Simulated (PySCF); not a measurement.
**C4H9GeNO (SMILES C/N=[CH]/[GeH2][C](C)=O): density, localisation and related maps**

```xyz
16

C     2.9351    0.3340    0.4530
N     1.5885   -0.1310    0.5652
C     1.0561   -0.7918   -0.3621
Ge   -0.8119   -1.3337   -0.1362
C    -1.9897    0.1085   -0.9155
C    -2.3865    1.1901    0.0372
O    -2.2944    0.0838   -2.0778
H     3.4136    0.0635   -0.4981
H     2.9320    1.4190    0.5663
H     3.5075   -0.0813    1.2834
H     1.5966   -1.0276   -1.2915
H    -1.0696   -1.5076    1.3331
H    -1.0538   -2.6284   -0.8604
H    -2.8899    2.0106   -0.4699
H    -3.0481    0.7560    0.7868
H    -1.4931    1.5448    0.5514
```

Geometry: GFN2-xTB.

Level of theory: PySCF, wB97X-D/def2-SVPD, SCF density, gas phase.

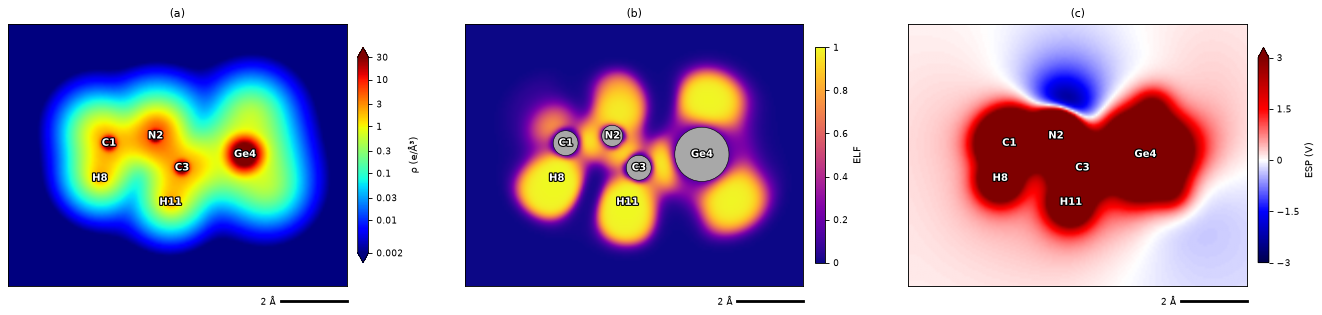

Figure 1. (a) electron density; (b) electron localisation function; (c) molecular electrostatic potential on the plane of atoms N2, C3 and H11. Grey discs cover the atomic cores in the ELF map.

What do the fields say about this system?

Answer. Atoms in the plane: C, N, Ge and H. C–N (1.26 Å): ρ at the midpoint is about 2.9 e/Å³; the ELF peaks at about 0.90 between the atoms: a multiple bond. C–Ge (1.96 Å): the density is about 0.89 e/Å³ at the midpoint; the ELF peaks at about 0.95 in the valence shell of C, 0.7 Å from its nucleus, and is about 0.70 at the midpoint. C–H (1.10 Å): the density is about 1.9 e/Å³ at the midpoint; the ELF climbs to about 1 towards the hydrogen, as it does in any bond to H; a covalent bond by its length. C–N (1.43 Å): the density is about 2 e/Å³ at the midpoint; the ELF peaks at about 0.95 between the atoms (localised, covalent bonding). The ELF also peaks beside N2, away from the bonds: lone-pair regions. In this plane, outside the dense part of the molecule, the potential is most negative (−2.3 V) near N2.

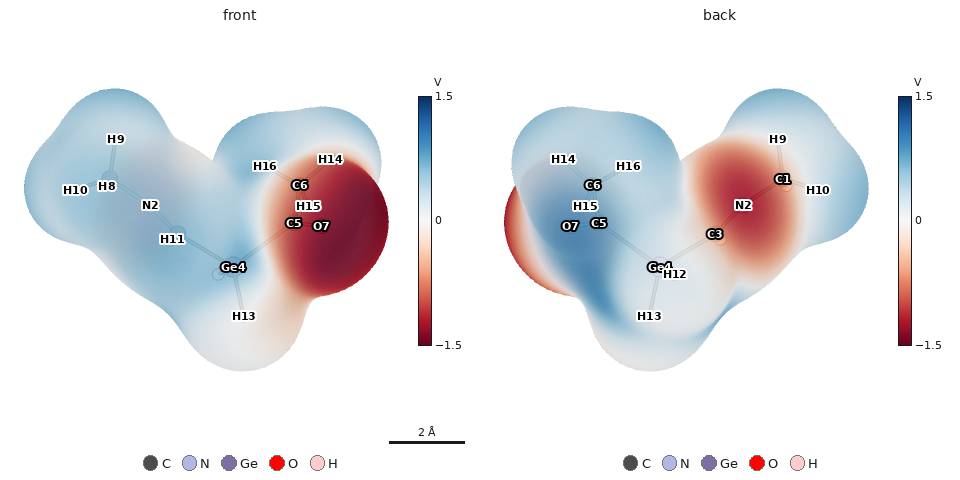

Figure 2. The electrostatic potential painted on the density surface at 0.001 e/bohr³, seen from the front and from behind; red is negative and blue positive.

Where is the surface potential most negative and most positive?

Answer. The most negative region (about −1.5 V, or −35 kcal/mol for a unit charge) lies over O7, the most positive (about +0.9 V, or +21 kcal/mol for a unit charge) over Ge4, C5 and H15. O7 is a likely acceptor of a hydrogen bond.

What dipole moment does the calculation give?

Answer. Its dipole moment is 2.17 D.

Cost: the TDDFT wB97X-D/def2-SVPD run behind this (16 atoms in its input) took 2.1 min of wall time on one thread of Arm Neoverse N1, with a peak memory of 1 GiB. The host was shared with other jobs.
